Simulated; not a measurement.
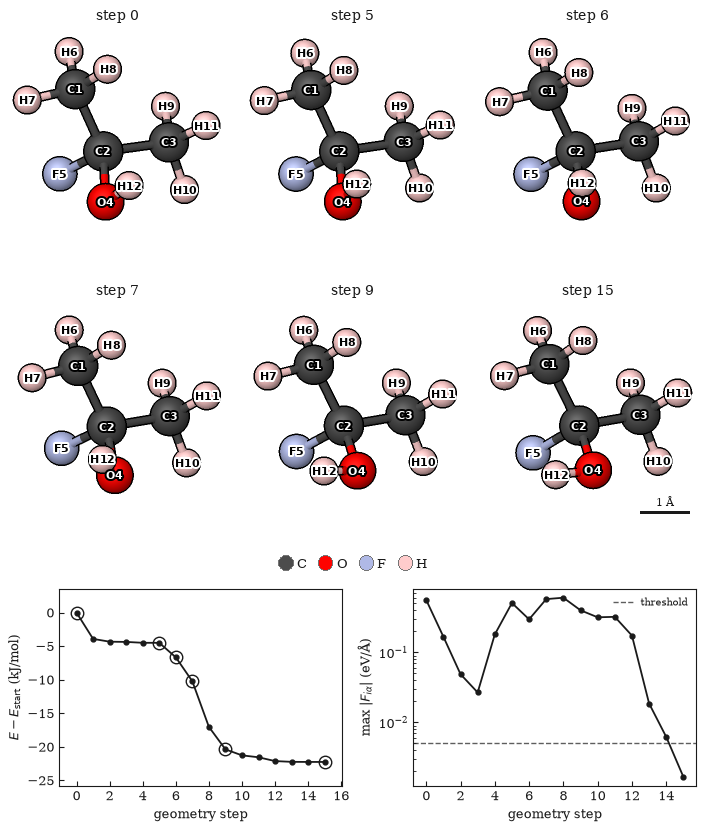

Frames of a relaxation of C₃H₇FO, marked on the history of the run. The picture is a ball-and-stick view, seen from a free direction.

The start comes from PBE-D4/def2-SVP.

Method: RKS PBE0-D4/def2-TZVP. (force threshold 0.005 eV/Å; at most 150 steps)

Question: Describe the path.

Answer: H12 moves most after the best rigid fit: 0.95 Å. Largest moves by element: H 0.95 Å, O 0.40 Å, F 0.19 Å, C 0.14 Å. Near-neighbour distances that change, for instance: C2–O4 1.411 → 1.382 Å, C1–H6 1.107 → 1.090 Å, C1–C2 1.528 → 1.513 Å, C2–F5 1.388 → 1.401 Å. Bond angles that change, for instance: O4–C2–F5 104.1° → 108.1°, C3–C2–O4 111.4° → 107.7°. Among other motions, groups turn about C2–O4 by about 100°. Over 15 geometry steps the energy falls by 22.2 kJ/mol. The largest force component goes from 0.56 to 0.0017 eV/Å. Cost: 49 s on 4 threads of Arm Neoverse V1, on a shared host. From step 0 to 5: H12 moves most (0.17 Å), energy −4.50 kJ/mol. From step 5 to 6: H12 moves most (0.20 Å), energy −2.15 kJ/mol. From step 6 to 7: H12 moves most (0.20 Å), energy −3.57 kJ/mol. From step 7 to 9: H12 moves most (0.38 Å), energy −10.1 kJ/mol. From step 9 to 15: H12 moves most (0.13 Å), energy −1.88 kJ/mol.
